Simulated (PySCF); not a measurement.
# C2H9AsOSi2: runs on many settings, part 2 of 2

PySCF 2.14.0. Atoms count from 0. The steps go on from the part before.

### 6 TDDFT and polarisability: BP86/6-31G

Job settings and geometry (Å):

```
{"job": {"kind": "uv", "xc": "BP86", "basis": "6-31G", "nstates": 3, "ntriplets": 0, "tda": false, "scf": {"conv": 1e-15, "max_cycle": 93}}, "charge": 0, "multiplicity": 1}
C      2.558525    -0.529193    -0.517208
C      1.348467    -0.804036    -0.060532
Si     0.010804     0.508665     0.192372
As     0.480790     2.410089    -1.043784
O     -1.398060    -0.055426    -0.414182
Si    -2.555216    -1.186301    -0.424499
H      2.844165     0.487180    -0.764768
H      3.322091    -1.277622    -0.665872
H      1.101372    -1.832956     0.171202
H     -0.203196     0.640041     1.647251
H     -0.494005     3.245974    -0.271117
H      1.556269     2.819868    -0.074204
H     -3.496740    -0.846538     0.640794
H     -3.131644    -1.076530    -1.760980
H     -1.948035    -2.495225    -0.182041
```

Method: TDDFT BP86/6-31G, vertical, gas phase, core orbitals frozen in the response.

Output:

```text
final grid: 118904 points
cycle   1  E = -2971.3352766169  dE = -6.370e-02  |g| = 9.619e-01  |ddm| = 3.752e+00
cycle   2  E = -2970.2764727999  dE =  1.059e+00  |g| = 2.382e+00  |ddm| = 4.619e+00
cycle   3  E = -2971.5041924117  dE = -1.228e+00  |g| = 3.059e-01  |ddm| = 4.057e+00
cycle   4  E = -2971.5269901256  dE = -2.280e-02  |g| = 1.363e-01  |ddm| = 6.495e-01
cycle   5  E = -2971.5317991856  dE = -4.809e-03  |g| = 4.275e-02  |ddm| = 2.054e-01
cycle   6  E = -2971.5322702603  dE = -4.711e-04  |g| = 1.834e-02  |ddm| = 5.574e-02
cycle   7  E = -2971.5323693867  dE = -9.913e-05  |g| = 2.806e-03  |ddm| = 2.384e-02
cycle   8  E = -2971.5323716457  dE = -2.259e-06  |g| = 6.044e-04  |ddm| = 4.780e-03
cycle   9  E = -2971.5323717628  dE = -1.171e-07  |g| = 1.674e-04  |ddm| = 1.406e-03
cycle  10  E = -2971.5323717668  dE = -4.023e-09  |g| = 5.536e-05  |ddm| = 4.644e-04
cycle  11  E = -2971.5323717680  dE = -1.147e-09  |g| = 2.211e-05  |ddm| = 1.462e-04
cycle  12  E = -2971.5323717681  dE = -1.555e-10  |g| = 3.026e-06  |ddm| = 3.833e-05
cycle  13  E = -2971.5323717681  dE =  9.550e-12  |g| = 1.702e-06  |ddm| = 5.555e-06
cycle  14  E = -2971.5323717681  dE = -8.640e-12  |g| = 6.491e-07  |ddm| = 2.635e-06
cycle  15  E = -2971.5323717681  dE = -1.273e-11  |g| = 3.299e-07  |ddm| = 1.027e-06
cycle  16  E = -2971.5323717681  dE = -1.364e-12  |g| = 6.473e-08  |ddm| = 3.617e-07
cycle  17  E = -2971.5323717681  dE = -9.550e-12  |g| = 4.728e-08  |ddm| = 1.690e-07
cycle  18  E = -2971.5323717681  dE =  2.092e-11  |g| = 8.302e-09  |ddm| = 8.040e-08
cycle  19  E = -2971.5323717681  dE = -6.366e-12  |g| = 4.272e-09  |ddm| = 9.768e-09
cycle  20  E = -2971.5323717681  dE =  9.095e-13  |g| = 3.269e-09  |ddm| = 4.735e-09
cycle  21  E = -2971.5323717681  dE = -5.457e-12  |g| = 3.124e-09  |ddm| = 6.378e-09
cycle  22  E = -2971.5323717681  dE = -5.002e-12  |g| = 6.023e-09  |ddm| = 6.054e-09
cycle  23  E = -2971.5323717681  dE =  6.366e-12  |g| = 1.030e-08  |ddm| = 8.378e-09
cycle  24  E = -2971.5323717681  dE =  1.364e-12  |g| = 1.405e-08  |ddm| = 1.353e-08
cycle  25  E = -2971.5323717681  dE = -9.095e-13  |g| = 1.167e-08  |ddm| = 1.917e-08
cycle  26  E = -2971.5323717681  dE =  1.091e-11  |g| = 8.438e-09  |ddm| = 1.628e-08
cycle  27  E = -2971.5323717681  dE =  1.819e-12  |g| = 5.321e-09  |ddm| = 4.356e-09
cycle  28  E = -2971.5323717681  dE = -1.819e-12  |g| = 3.310e-09  |ddm| = 2.531e-09
cycle  29  E = -2971.5323717681  dE = -5.457e-12  |g| = 2.143e-09  |ddm| = 1.683e-09
cycle  30  E = -2971.5323717681  dE =  3.638e-12  |g| = 1.318e-09  |ddm| = 1.578e-09
cycle  31  E = -2971.5323717681  dE = -4.547e-12  |g| = 1.752e-09  |ddm| = 2.236e-09
cycle  32  E = -2971.5323717681  dE = -7.276e-12  |g| = 4.059e-09  |ddm| = 2.737e-09
cycle  33  E = -2971.5323717681  dE =  8.185e-12  |g| = 5.854e-09  |ddm| = 4.334e-09
cycle  34  E = -2971.5323717681  dE = -9.095e-13  |g| = 4.210e-09  |ddm| = 4.078e-09
cycle  35  E = -2971.5323717681  dE =  1.819e-12  |g| = 1.550e-09  |ddm| = 4.137e-09
cycle  36  E = -2971.5323717681  dE = -1.819e-12  |g| = 2.050e-09  |ddm| = 1.852e-09
cycle  37  E = -2971.5323717681  dE =  7.276e-12  |g| = 2.339e-09  |ddm| = 6.949e-10
cycle  38  E = -2971.5323717681  dE = -6.366e-12  |g| = 2.191e-09  |ddm| = 4.366e-10
cycle  39  E = -2971.5323717681  dE =  1.819e-12  |g| = 1.773e-09  |ddm| = 5.713e-10
cycle  40  E = -2971.5323717681  dE = -8.185e-12  |g| = 1.060e-09  |ddm| = 9.745e-10
cycle  41  E = -2971.5323717681  dE =  1.455e-11  |g| = 1.261e-09  |ddm| = 1.323e-09
cycle  42  E = -2971.5323717681  dE = -7.276e-12  |g| = 2.018e-09  |ddm| = 1.926e-09
cycle  43  E = -2971.5323717681  dE =  1.819e-12  |g| = 2.362e-09  |ddm| = 1.190e-09
cycle  44  E = -2971.5323717681  dE = -6.366e-12  |g| = 1.640e-09  |ddm| = 9.258e-10
cycle  45  E = -2971.5323717681  dE =  3.638e-12  |g| = 7.175e-10  |ddm| = 1.126e-09
cycle  46  E = -2971.5323717681  dE =  3.638e-12  |g| = 5.470e-10  |ddm| = 9.320e-10
cycle  47  E = -2971.5323717681  dE = -9.095e-12  |g| = 9.755e-10  |ddm| = 6.195e-10
cycle  48  E = -2971.5323717681  dE = -3.638e-12  |g| = 1.208e-09  |ddm| = 3.123e-10
cycle  49  E = -2971.5323717681  dE =  1.364e-11  |g| = 1.136e-09  |ddm| = 1.859e-10
cycle  50  E = -2971.5323717681  dE = -3.183e-12  |g| = 9.049e-10  |ddm| = 4.943e-10
cycle  51  E = -2971.5323717681  dE =  9.550e-12  |g| = 4.922e-10  |ddm| = 8.533e-10
cycle  52  E = -2971.5323717681  dE = -7.276e-12  |g| = 7.625e-10  |ddm| = 8.196e-10
cycle  53  E = -2971.5323717681  dE =  4.547e-12  |g| = 1.003e-09  |ddm| = 3.656e-10
cycle  54  E = -2971.5323717681  dE = -2.728e-12  |g| = 8.743e-10  |ddm| = 2.089e-10
cycle  55  E = -2971.5323717681  dE =  8.185e-12  |g| = 5.268e-10  |ddm| = 4.011e-10
cycle  56  E = -2971.5323717681  dE = -9.095e-12  |g| = 1.961e-10  |ddm| = 4.632e-10
cycle  57  E = -2971.5323717681  dE = -8.185e-12  |g| = 3.701e-10  |ddm| = 4.098e-10
cycle  58  E = -2971.5323717681  dE = -6.366e-12  |g| = 5.952e-10  |ddm| = 2.682e-10
cycle  59  E = -2971.5323717681  dE =  1.364e-12  |g| = 6.766e-10  |ddm| = 1.613e-10
cycle  60  E = -2971.5323717681  dE =  6.821e-12  |g| = 5.180e-10  |ddm| = 2.352e-10
cycle  61  E = -2971.5323717681  dE =  1.819e-12  |g| = 2.047e-10  |ddm| = 3.926e-10
cycle  62  E = -2971.5323717681  dE = -2.728e-12  |g| = 2.552e-10  |ddm| = 3.714e-10
cycle  63  E = -2971.5323717681  dE =  1.364e-12  |g| = 4.380e-10  |ddm| = 2.211e-10
cycle  64  E = -2971.5323717681  dE =  3.183e-12  |g| = 4.626e-10  |ddm| = 6.346e-11
cycle  65  E = -2971.5323717681  dE =  1.364e-11  |g| = 3.471e-10  |ddm| = 1.352e-10
cycle  66  E = -2971.5323717681  dE = -2.046e-11  |g| = 1.586e-10  |ddm| = 2.184e-10
cycle  67  E = -2971.5323717681  dE =  5.002e-12  |g| = 1.210e-10  |ddm| = 2.332e-10
cycle  68  E = -2971.5323717681  dE =  7.731e-12  |g| = 2.787e-10  |ddm| = 1.963e-10
cycle  69  E = -2971.5323717681  dE = -7.276e-12  |g| = 3.505e-10  |ddm| = 9.410e-11
cycle  70  E = -2971.5323717681  dE = -4.547e-13  |g| = 2.890e-10  |ddm| = 8.117e-11
cycle  71  E = -2971.5323717681  dE =  9.095e-13  |g| = 1.384e-10  |ddm| = 1.667e-10
cycle  72  E = -2971.5323717681  dE = -2.728e-12  |g| = 6.817e-11  |ddm| = 1.831e-10
cycle  73  E = -2971.5323717681  dE =  1.000e-11  |g| = 1.839e-10  |ddm| = 1.361e-10
cycle  74  E = -2971.5323717681  dE =  0.000e+00  |g| = 2.354e-10  |ddm| = 5.798e-11
converged SCF energy = -2971.5323717681

Static polarisability (au): isotropic 92.935, principal 70.872 98.098 109.833

Singlet excitations
state   eV       nm        f      main configurations
  1   5.0432    245.8   0.00680   H->L 0.97
  2   5.5336    224.1   0.00127   H-1->L 0.97
  3   5.8437    212.2   0.00241   H-3->L 0.53, H-2->L 0.38
```

Wall time 75 s (1 thread of Arm Neoverse V1, shared host); peak memory 0.47 GiB.

Despite a needlessly tight threshold, the SCF converged in 74 cycles.

In short: HOMO -6.20 eV, LUMO -1.23 eV; lowest singlet 5.04 eV.

### 7 Side by side: NMR shifts

Shifts (ppm) of some atoms, chosen among heavy atoms and hydrogens apart, with basis size and wall time:

| run | C1 | C0 | H8 | H9 | Si2 | Si5 | O4 | functions | time |
| --- | --- | --- | --- | --- | --- | --- | --- | --- | --- |
| PBE0/pcSseg-1 | 147.7 | 141.1 | 7.01 | 6.20 | 1.2 | -42.8 | 23.0 | 185 | 36 s |
| OPBE/def2-SVP | 132.2 | 128.6 | 6.88 | 6.46 | -8.4 | -48.6 | 26.0 | 155 | 28 s |

### 8 Side by side: electronic excitations

Excitations and ground-state properties, with basis size and wall time:

| run | lowest singlet (eV) | brightest (eV) | f | gap (eV) | α (Å³) | μ (D) | functions | time |
| --- | --- | --- | --- | --- | --- | --- | --- | --- |
| PBE0/def2-SVPD | 5.74 | 6.86 | 0.144 | 6.83 | 16.38 | 0.84 | 221 | 47 s |
| B3LYP/3-21G | 5.84 | 6.55 | 0.029 | 6.69 | 12.84 | 1.27 | 93 | 8 s |
| BP86/6-31G | 5.04 | 5.04 | 0.007 | 4.98 | 13.77 | 1.49 | 98 | 75 s |

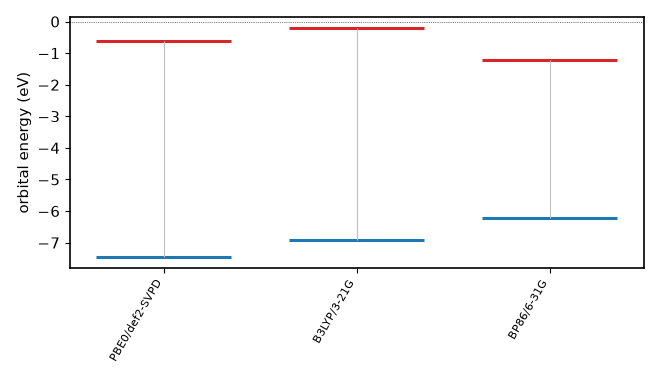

HOMO (blue) and LUMO (red) run by run.

### 9 Outcome

The summary covers parts 1 to 2.

```
                                                              quantity                                   value
                                13C shifts against TMS (PBE0/pcSseg-1)                        147.7, 141.1 ppm
1H shifts against TMS (PBE0/pcSseg-1, means over atoms taken as alike)  7.01, 6.40, 6.20, 5.88, 5.16, 1.73 ppm
                               29Si shifts against TMS (PBE0/pcSseg-1)                          1.2, -42.8 ppm
                              75As shifts against AsH3 (PBE0/pcSseg-1)                                 -19 ppm
                                17O shifts against H2O (PBE0/pcSseg-1)                                23.0 ppm
                                 surface potential, least and greatest                      -0.62 V and 1.28 V
                                       lowest singlet (PBE0/def2-SVPD)             5.74 eV (216 nm), f = 0.008
                              brightest single state of those computed             state 6, 6.86 eV, f = 0.144
                                                        lowest triplet                                 4.32 eV
                                              range of the shift of C1                      132.2 to 147.7 ppm
                                           range of the lowest singlet                         5.04 to 5.84 eV
```

Single values in the summary come from the first run of each kind that ended normally (PBE0/pcSseg-1; PBE0/def2-SVPD), which need not be the best level. The most deshielded carbon is C1 (alkene CH), at 147.7 ppm: the olefinic region. H8 (hydrogen on an alkene CH) lies farthest downfield among hydrogen, at 7.01 ppm; attached to an sp2 carbon and in the plane of the double bond. At PBE0/pcSseg-1, counted by nearest atom on the grid, the HOMO lies on As3 51 %; Si2 12 %, the LUMO on C0, C1 about 24 % each; Si2 8 %. The lowest singlet, at 5.74 eV, is HOMO→LUMO 0.94 and is weak; of the 6 states computed, the strongest absorption comes from state 6 at 6.86 eV (the last computed, so partners may be missing). The lowest triplet lies 1.42 eV below the lowest singlet (triplets in Tamm-Dancoff, singlets in full TDDFT). Among the atoms with a shift in every run: In ppm, C1 moves most: its shift spreads over 15.4 ppm, from 132.2 (OPBE/def2-SVP) to 147.7 (PBE0/pcSseg-1). The lowest singlet runs from 5.04 eV (BP86/6-31G) to 5.84 eV (B3LYP/3-21G), while the orbital gap spans 4.98 to 6.83 eV. The lowest state need not be the same one in every run. The runs solved for a few states only, so the brightest column depends on that window. Spin-orbit coupling is left out, which matters for shieldings and couplings at and beside the heavy atoms.
